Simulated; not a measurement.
# Geometry relaxation, with input and output: AlPNH₄O

System: AlPNH₄O, multiplicity 2.
Method: wB97X-V/def2-SVP, UKS.

Figures and captions count atoms from 1; the log counts them from 0 in places.

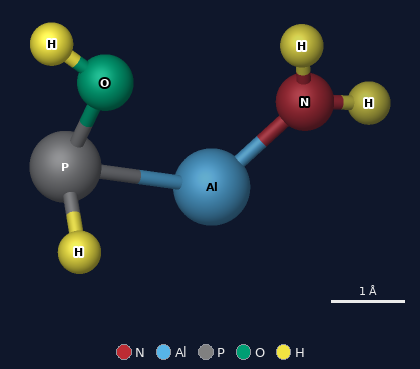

Fig. 1: The structure as given in the input (ball-and-stick view, seen at a tilt). Sticks mark near contacts. Bond lengths as drawn: Al–N 1.75 Å, Al–P 2.33 Å, H–N 1.01 Å, H–O 0.96 Å, H–P 1.43 Å and O–P 1.68 Å.

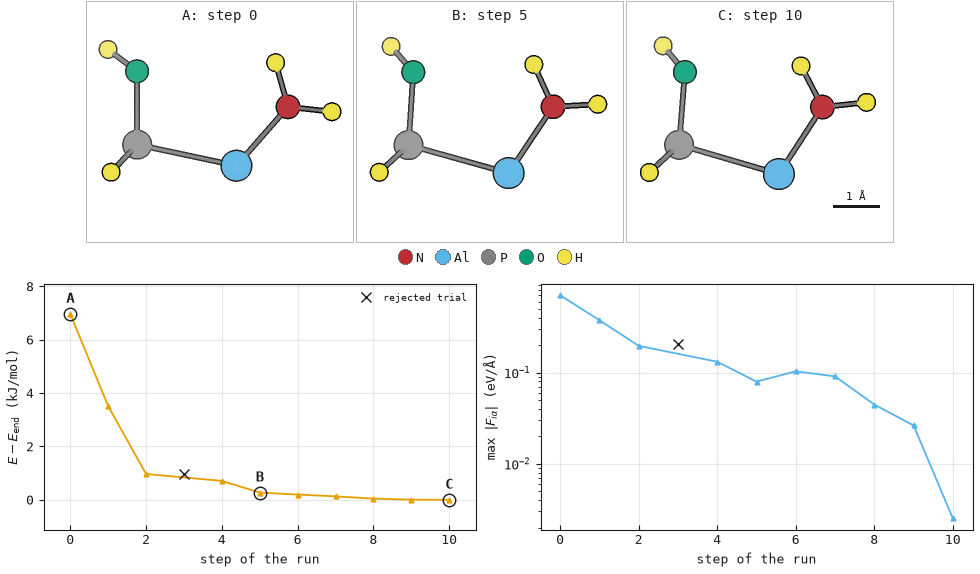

Fig. 2: Frames of the relaxation (ball-and-stick view, seen at a tilt) above the curves, on which the letters mark them (the first geometry is step 0 here and step 1 in the log).

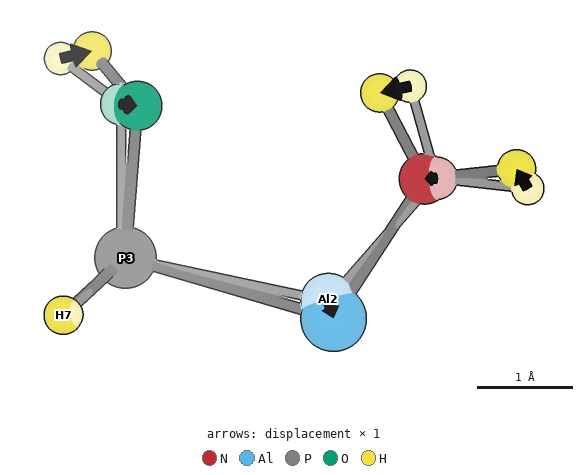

Fig. 3: Start (faint) and end (solid) with the displacements as black arrows, at true length (ball-and-stick view, seen at a tilt). The two geometries are laid on each other by the best rigid fit. Over 10 geometry steps the energy falls by 6.97 kJ/mol. Largest force component: 0.7 eV/Å at the start, 0.0025 eV/Å at the end. The line search rejected the trial step at point 3 (counted from 0) and went back. The largest moves after the best rigid fit, 0.34 Å, are those of H5 and H8. Largest moves by element: H 0.34 Å, O 0.21 Å, Al 0.19 Å, N 0.13 Å, P 0.05 Å. Distances before and after: Al2–P3 2.334 → 2.387 Å, P3–O4 1.677 → 1.701 Å, N1–Al2 1.755 → 1.776 Å, N1–H5 1.007 → 1.020 Å. Among the angles that change: N1–Al2–P3 121.0° → 108.5°, Al2–N1–H5 122.5° → 118.8°, Al2–N1–H6 126.3° → 130.0°. (Atoms are counted from 1 in the order of the input.)

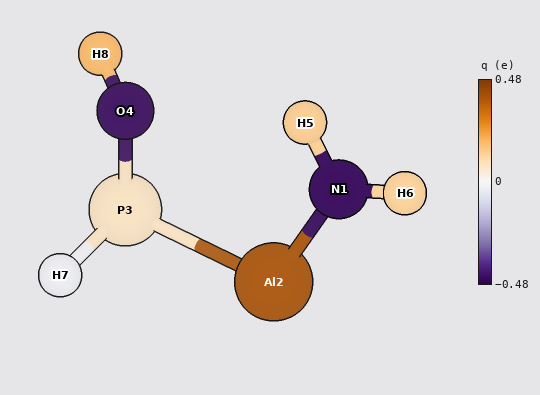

Fig. 4: Mulliken charges, as the colour of each atom (ball-and-stick view, seen at a tilt; atoms are numbered from 1 in the order of the input). By element: N −0.45, Al +0.40, P +0.08, O −0.45 and H −0.02 to +0.19 e.

These pictures come from the run below.

Input
```yaml
crystal:
  periodic: [false, false, false]
  atoms:
    - {symbol: "N", position_ang: [1.489200, 1.004600, -0.185800]}
    - {symbol: Al, position_ang: [0.882400, -0.572900, 0.285200]}
    - {symbol: P, position_ang: [-1.322700, -1.196100, -0.158400]}
    - {symbol: O, position_ang: [-1.889900, 0.351100, -0.471500]}
    - {symbol: H, position_ang: [0.893900, 1.722700, -0.565900]}
    - {symbol: H, position_ang: [2.431700, 1.338900, -0.072400]}
    - {symbol: H, position_ang: [-1.643200, -1.310200, 1.230300]}
    - {symbol: H, position_ang: [-2.658100, 0.293000, -1.044600]}
basis:
  gaussian:
    orbitals: def2-SVP
total_charge: 0
hamiltonian:
  xc: {name: wB97X-V}
magnetization:
  spin_polarized: true
  initial_magnetization: 1
relax: {}
```

Launched with:
```bash
dft run molecule.yaml --threads 1 --pin off --max-ram 3480MiB --events-out events.jsonl --progress --plain --runs-dir runs
```

Log
```
The last accepted step is kept in runs//last_step.txt (removed where the run ends without a failure and the disk answers)
Functional definition: wB97X-V
  name "wB97X-V"
  parameter omega = 0.3/bohr
  parameter cx = 0.167
  parameter cx1 = 0.603
  parameter cx2 = 1.194
  parameter css0 = 0.556
  parameter css1 = -0.257
  parameter cos0 = 1.219
  parameter cos1 = -1.850
  parameter b = 6.0
  parameter c = 0.01
  exchange = spin_sum(e_x_unif_sr(omega)*poly(b97_u_x, 1 - cx, cx1, cx2)) + cx*exact_x_sr(omega) + exact_x_lr(omega)
  correlation = spin_sum(e_c_pw_same_spin*poly(b97_u_same, css0, css1))
      + integral(e_c_pw_opposite_spin*poly(b97_u_opposite, cos0, cos1)) + vv10(b, c)
863 factors; integrals over basis functions are off by at most 4.0e-4 eV
273 factors; integrals over basis functions are off by at most 6.4e-7 eV
mean field evaluation 1: about -19468.9816 eV, gradient 4.1e1 eV
mean field evaluation 2: about -19467.6410 eV, gradient 4.6e1 eV
mean field evaluation 4: about -19476.0719 eV, gradient 8.6e-1 eV
mean field evaluation 8: about -19476.1007 eV, gradient 9.3e-2 eV
mean field evaluation 16: about -19476.1012 eV, gradient 3.5e-4 eV
mean field -19476.10115007 eV, -715.7335158896 hartree, gradient 7.0e-5 eV, S^2 0.752994; 0 other end points of the search recorded, 0 dependent functions left out
the calculation of the forces begins
reference -19476.10114939 eV, -715.7335158644 hartree; 24, 23 occupied and 60, 61 virtual orbitals, 863 factors
relax step   1: F+E_penalty+E_count = -19476.10115007 eV  Δ(F+E_penalty+E_count) = +0.000e0 eV  max|allowed force component| = 7.028e-1 eV/Å  Δτ_max = 0.0000 Å  (33 SCF iters, accepted)
these checks for a lower state are left out or cut short: starts, cluster_reference, orbital_swaps, neighbouring_geometries, increment
863 factors; integrals over basis functions are off by at most 3.9e-4 eV
273 factors; integrals over basis functions are off by at most 7.2e-7 eV
mean field -19476.13701362 eV, -715.7348338508 hartree, gradient 2.6e-5 eV, S^2 0.754477; 0 other end points of the search recorded, 0 dependent functions left out
[... from here on the field's lines of each further geometry are left out, up to the last ...]
relax step   2: F+E_penalty+E_count = -19476.13701362 eV  Δ(F+E_penalty+E_count) = -3.586e-2 eV  max|allowed force component| = 3.746e-1 eV/Å  Δτ_max = 0.1968 Å  (36 SCF iters, accepted)
relax step   3: F+E_penalty+E_count = -19476.16335450 eV  Δ(F+E_penalty+E_count) = -2.634e-2 eV  max|allowed force component| = 1.961e-1 eV/Å  Δτ_max = 0.0759 Å  (34 SCF iters, accepted)
relax step   4: F+E_penalty+E_count = -19476.16329715 eV  Δ(F+E_penalty+E_count) = +5.735e-5 eV  max|allowed force component| = 2.030e-1 eV/Å  Δτ_max = 0.0636 Å  (34 SCF iters, rejected (line search))
relax step   5: F+E_penalty+E_count = -19476.16603492 eV  Δ(F+E_penalty+E_count) = -2.680e-3 eV  max|allowed force component| = 1.313e-1 eV/Å  Δτ_max = 0.0303 Å  (32 SCF iters, accepted)
relax step   6: F+E_penalty+E_count = -19476.17056628 eV  Δ(F+E_penalty+E_count) = -4.531e-3 eV  max|allowed force component| = 7.946e-2 eV/Å  Δτ_max = 0.0998 Å  (35 SCF iters, accepted)
relax step   7: F+E_penalty+E_count = -19476.17134562 eV  Δ(F+E_penalty+E_count) = -7.793e-4 eV  max|allowed force component| = 1.031e-1 eV/Å  Δτ_max = 0.0471 Å  (33 SCF iters, accepted)
relax step   8: F+E_penalty+E_count = -19476.17203968 eV  Δ(F+E_penalty+E_count) = -6.941e-4 eV  max|allowed force component| = 9.079e-2 eV/Å  Δτ_max = 0.0249 Å  (33 SCF iters, accepted)
relax step   9: F+E_penalty+E_count = -19476.17291951 eV  Δ(F+E_penalty+E_count) = -8.798e-4 eV  max|allowed force component| = 4.454e-2 eV/Å  Δτ_max = 0.0523 Å  (33 SCF iters, accepted)
relax step  10: F+E_penalty+E_count = -19476.17331705 eV  Δ(F+E_penalty+E_count) = -3.975e-4 eV  max|allowed force component| = 2.631e-2 eV/Å  Δτ_max = 0.0236 Å  (33 SCF iters, accepted)
the calculation of the forces begins
reference -19476.17338586 eV, -715.7361705059 hartree; 24, 23 occupied and 60, 61 virtual orbitals, 863 factors
relax step  11: F+E_penalty+E_count = -19476.17338666 eV  Δ(F+E_penalty+E_count) = -6.961e-5 eV  max|allowed force component| = 2.517e-3 eV/Å  Δτ_max = 0.0062 Å  (30 SCF iters, accepted)
863 factors; integrals over basis functions are off by at most 3.5e-4 eV
273 factors; integrals over basis functions are off by at most 7.0e-7 eV
mean field evaluation 96: about -19476.1734 eV, gradient 1.9e-3 eV
mean field -19476.17338666 eV, -715.7361705354 hartree, gradient 1.0e-5 eV, S^2 0.754164; 1 other end points of the search recorded, 0 dependent functions left out
the calculation of the forces begins
reference -19476.17338586 eV, -715.7361705059 hartree; 24, 23 occupied and 60, 61 virtual orbitals, 863 factors
Total energy: -19476.17338586 eV, -715.7361705059 hartree
Atom 0 at     1.375906     0.939415    -0.207061 Å, force    -0.000538    -0.001582     0.000694 eV/Å
Atom 1 at     0.998303    -0.695441     0.376088 Å, force    -0.000683     0.002094    -0.000812 eV/Å
Atom 2 at    -1.280216    -1.178191    -0.147016 Å, force    -0.001424    -0.000821    -0.001996 eV/Å
Atom 3 at    -1.723859     0.445688    -0.388555 Å, force    -0.000176     0.000274     0.000015 eV/Å
Atom 4 at     0.617256     1.521426    -0.560993 Å, force    -0.001364    -0.000635     0.001223 eV/Å
Atom 5 at     2.247307     1.458001    -0.176145 Å, force     0.001243    -0.000404     0.000349 eV/Å
Atom 6 at    -1.676218    -1.338530     1.220540 Å, force     0.002517     0.002148     0.000460 eV/Å
Atom 7 at    -2.375179     0.478733    -1.099959 Å, force     0.000426    -0.001073     0.000067 eV/Å
Dipole moment:     0.063412     0.151685    -0.106924 e Å
```

Trajectory as extended XYZ (Å, eV, eV/Å), 11 frames, from step=1 to step=11
```
8
Properties=species:S:1:pos:R:3:forces:R:3 step=1 energy=-19476.10115
N     1.4892    1.0046   -0.1858   -0.1166   0.0135  -0.0709
Al    0.8824   -0.5729    0.2852    0.3972  -0.7028   0.4107
P    -1.3227   -1.1961   -0.1584   -0.0944  -0.4033  -0.1095
O    -1.8899    0.3511   -0.4715   -0.1128   0.5248  -0.0053
H     0.8939    1.7227   -0.5659   -0.2510   0.4178  -0.2230
H     2.4317    1.3389   -0.0724    0.3651   0.1662   0.0375
H    -1.6432   -1.3102    1.2303    0.0103  -0.0480   0.1275
H    -2.6581    0.2930   -1.0446   -0.1978   0.0318  -0.1669
8
Properties=species:S:1:pos:R:3:forces:R:3 step=2 energy=-19476.13701
N     1.4255    0.9501   -0.1870    0.3283   0.1440   0.0448
Al    1.0045   -0.6885    0.3598   -0.1681   0.2408  -0.1198
P    -1.2691   -1.1343   -0.1726   -0.1792  -0.3746  -0.0109
O    -1.8604    0.4215   -0.4543    0.1600   0.2293   0.0795
H     0.7453    1.5964   -0.5922    0.0763  -0.1387   0.0821
H     2.3347    1.4009   -0.0791   -0.2271  -0.0068  -0.0846
H    -1.5967   -1.2902    1.2147   -0.0593  -0.0168   0.0128
H    -2.6005    0.3752   -1.0723    0.0690  -0.0773  -0.0040
8
Properties=species:S:1:pos:R:3:forces:R:3 step=3 energy=-19476.16336
N     1.4108    0.9676   -0.1903    0.1541   0.0425  -0.0047
Al    0.9679   -0.6661    0.3493   -0.0157   0.0147  -0.0051
P    -1.2984   -1.1805   -0.1592    0.0235  -0.1961  -0.0241
O    -1.7968    0.4101   -0.4401   -0.0516   0.1927   0.0048
H     0.7399    1.6168   -0.5990   -0.0089  -0.0518   0.0316
H     2.3265    1.4024   -0.1033   -0.1064   0.0118  -0.0316
H    -1.6360   -1.3237    1.2273   -0.0414   0.0154   0.0141
H    -2.5306    0.4045   -1.0678    0.0465  -0.0293   0.0150
8
Properties=species:S:1:pos:R:3:forces:R:3 step=4 energy=-19476.16330 accepted=F
N     1.4027    0.9475   -0.2397    0.1010   0.2030   0.1000
Al    0.9709   -0.6716    0.3588   -0.0194   0.0137  -0.0515
P    -1.3002   -1.1904   -0.1507    0.0675  -0.1126  -0.0082
O    -1.7598    0.4167   -0.4251   -0.1220   0.1320  -0.0366
H     0.7013    1.6090   -0.5794    0.0612  -0.1691   0.0211
H     2.2955    1.4203   -0.1031   -0.1450  -0.0697  -0.0792
H    -1.6529   -1.3325    1.2329   -0.0313   0.0281  -0.0088
H    -2.4741    0.4322   -1.0768    0.0881  -0.0254   0.0632
8
Properties=species:S:1:pos:R:3:forces:R:3 step=5 energy=-19476.16603
N     1.4074    0.9620   -0.2054    0.1159   0.0631   0.0229
Al    0.9714   -0.6683    0.3536   -0.0274   0.0180  -0.0191
P    -1.2987   -1.1860   -0.1549    0.0327  -0.1151  -0.0096
O    -1.7828    0.4133   -0.4304   -0.0588   0.1313  -0.0058
H     0.7229    1.6130   -0.5899    0.0080  -0.0802   0.0271
H     2.3159    1.4105   -0.1113   -0.1019  -0.0061  -0.0386
H    -1.6495   -1.3300    1.2288   -0.0236   0.0151  -0.0039
H    -2.5034    0.4165   -1.0737    0.0551  -0.0262   0.0271
8
Properties=species:S:1:pos:R:3:forces:R:3 step=6 energy=-19476.17057
N     1.3851    0.9573   -0.1995    0.0500  -0.0076  -0.0082
Al    0.9861   -0.6810    0.3627   -0.0230  -0.0003  -0.0065
P    -1.2900   -1.1916   -0.1487   -0.0217   0.0751   0.0795
O    -1.7560    0.4261   -0.3936   -0.0129  -0.0163  -0.0600
H     0.6628    1.5837   -0.5519   -0.0225  -0.0351   0.0022
H     2.2862    1.4245   -0.1753   -0.0226   0.0173   0.0089
H    -1.6788   -1.3333    1.2248    0.0320  -0.0472  -0.0306
H    -2.4121    0.4455   -1.1017    0.0207   0.0140   0.0147
8
Properties=species:S:1:pos:R:3:forces:R:3 step=7 energy=-19476.17135
N     1.3781    0.9483   -0.2111    0.1031   0.0493   0.0069
Al    0.9911   -0.6886    0.3659   -0.0356   0.0398  -0.0123
P    -1.2874   -1.1872   -0.1484   -0.0249   0.0657   0.0537
O    -1.7449    0.4357   -0.3811   -0.0175  -0.0364  -0.0688
H     0.6504    1.5560   -0.5879    0.0154  -0.0601   0.0409
H     2.2648    1.4428   -0.1478   -0.0974  -0.0335  -0.0267
H    -1.6751   -1.3400    1.2238    0.0263  -0.0331  -0.0275
H    -2.3936    0.4643   -1.0964    0.0306   0.0083   0.0338
8
Properties=species:S:1:pos:R:3:forces:R:3 step=8 energy=-19476.17204
N     1.3753    0.9458   -0.2125    0.0908   0.0546   0.0129
Al    0.9923   -0.6897    0.3690   -0.0305   0.0225  -0.0192
P    -1.2859   -1.1856   -0.1467   -0.0184   0.0577   0.0469
O    -1.7418    0.4374   -0.3824   -0.0141  -0.0408  -0.0553
H     0.6386    1.5566   -0.5660    0.0142  -0.0580   0.0213
H     2.2627    1.4400   -0.1647   -0.0808  -0.0227  -0.0163
H    -1.6750   -1.3387    1.2245    0.0149  -0.0255  -0.0198
H    -2.3829    0.4653   -1.1043    0.0241   0.0122   0.0294
8
Properties=species:S:1:pos:R:3:forces:R:3 step=9 energy=-19476.17292
N     1.3809    0.9394   -0.2043   -0.0189  -0.0445   0.0085
Al    1.0016   -0.6915    0.3891   -0.0044   0.0066  -0.0053
P    -1.2735   -1.1739   -0.1527    0.0097  -0.0368   0.0078
O    -1.7172    0.4482   -0.3946   -0.0062   0.0288  -0.0019
H     0.6167    1.5091   -0.5658    0.0065   0.0269  -0.0076
H     2.2494    1.4625   -0.1799    0.0030   0.0133   0.0010
H    -1.6838   -1.3399    1.2099    0.0105  -0.0059   0.0120
H    -2.3909    0.4771   -1.0847   -0.0003   0.0116  -0.0146
8
Properties=species:S:1:pos:R:3:forces:R:3 step=10 energy=-19476.17332
N     1.3767    0.9391   -0.2079   -0.0027   0.0085  -0.0038
Al    0.9974   -0.6939    0.3780    0.0008  -0.0077   0.0048
P    -1.2802   -1.1784   -0.1468   -0.0063   0.0085  -0.0150
O    -1.7260    0.4457   -0.3861    0.0239  -0.0023   0.0263
H     0.6183    1.5187   -0.5664    0.0001   0.0021   0.0036
H     2.2468    1.4599   -0.1740    0.0002  -0.0035  -0.0011
H    -1.6761   -1.3423    1.2202   -0.0006   0.0070   0.0013
H    -2.3736    0.4822   -1.1000   -0.0156  -0.0127  -0.0160
8
Properties=species:S:1:pos:R:3:forces:R:3 step=11 energy=-19476.17339
N     1.3759    0.9394   -0.2071   -0.0005  -0.0016   0.0007
Al    0.9983   -0.6954    0.3761   -0.0007   0.0021  -0.0008
P    -1.2802   -1.1782   -0.1470   -0.0014  -0.0008  -0.0020
O    -1.7239    0.4457   -0.3886   -0.0002   0.0003   0.0000
H     0.6173    1.5214   -0.5610   -0.0014  -0.0006   0.0012
H     2.2473    1.4580   -0.1761    0.0012  -0.0004   0.0003
H    -1.6762   -1.3385    1.2205    0.0025   0.0021   0.0005
H    -2.3752    0.4787   -1.1000    0.0004  -0.0011   0.0001
```

Summary

- outcome: converged
- total energy: −715.736171 hartree
- basis functions: 84
- largest force: 0.003 eV/Å
- ⟨S²⟩: 0.754
- SCF solution under orbital rotations: stable
- dipole moment: 0.94 D
- hardware: 1 thread of AMD EPYC (Zen 5), 176 GiB of memory available, shared host
- wall time: 80 s
- peak memory: 0.37 GiB
